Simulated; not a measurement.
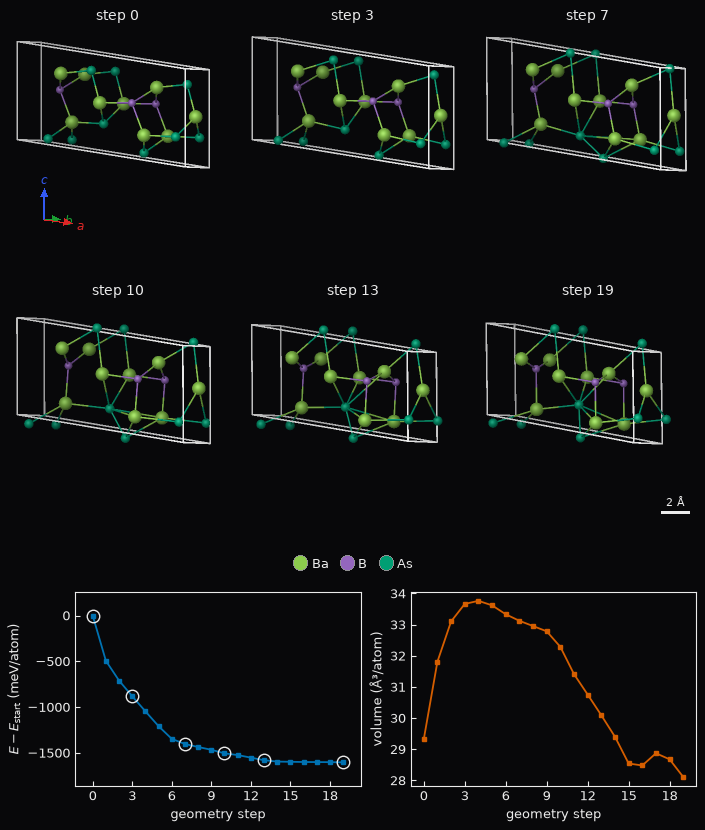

Frames of a relaxation of a crystal of Ba3BAs3 (built on the In3AsSe3-8 type type), marked on the history of the run. A ball-and-stick model of the conventional cell (2 times the calculation's cell), seen from a free direction. Lengths and directions refer to the drawn axes.

The calculation used DFT, PBEsol, plane waves, PAW. Set-up: plane-wave cutoff 420 eV; k-point mesh 6 × 6 × 4; occupations fermi dirac; smearing width 0.03 eV; no spin polarisation; cell and atoms relaxed; force threshold 0.01 eV/Å; at most 120 steps.

Q: Describe the path.

A: The run was cut off at its time limit before the relaxation converged, so the last structure is only a point on the way. The largest move relative to the cell is that of an As atom, 1.83 Å along [−1 0 −1]. Largest moves by element: As 1.83 Å, Ba 0.77 Å, B 0.71 Å. Cell: a 13.880 → 12.169 Å (−12.3 %), b 4.131 → 4.878 Å (+18.1 %), c 7.243 → 6.757 Å (−6.7 %), β 98.8° → 101.1°. Volume −4.1 %. Near-neighbour distances that change, for instance: As–Ba 5.083 → 3.358 Å, As–Ba 4.935 → 3.257 Å, As–Ba 4.899 → 3.269 Å, As–Ba 4.883 → 3.352 Å. New bonds form, among them: As–As (3.96 → 2.43 Å), As–As (4.08 → 2.87 Å), As–Ba (4.79 → 3.77 Å), As–Ba (4.84 → 3.79 Å). Among the angles between lasting bonds that change: Ba–As–Ba 101.5° → 56.6°, B–Ba–B 105.3° → 148.3°, Ba–B–Ba 105.3° → 148.3°. The space group stays Cm (No. 8). The energy falls by 1603 meV per atom in 19 geometry steps. Largest force component: 4.8 eV/Å at the start, 0.24 eV/Å at the end. Pressure: 16.97 GPa at the start and 0.13 GPa at the end. The run took 5.7 min on 4 threads of Arm Neoverse V1, with other jobs on the host, peak memory 0.77 GiB. From step 0 to 3: an As atom moves most (0.62 Å), volume +14.8 %, energy −881 meV per atom. From step 3 to 7: an As atom moves most (0.74 Å), volume −1.6 %, energy −522 meV per atom. From step 7 to 10: an As atom moves most (0.58 Å), volume −2.5 %, energy −102 meV per atom. From step 10 to 13: As atoms move most (0.43 Å), volume −6.8 %, energy −75.0 meV per atom. From step 13 to 19: an As atom moves most (0.34 Å), volume −6.6 %, energy −23.0 meV per atom.
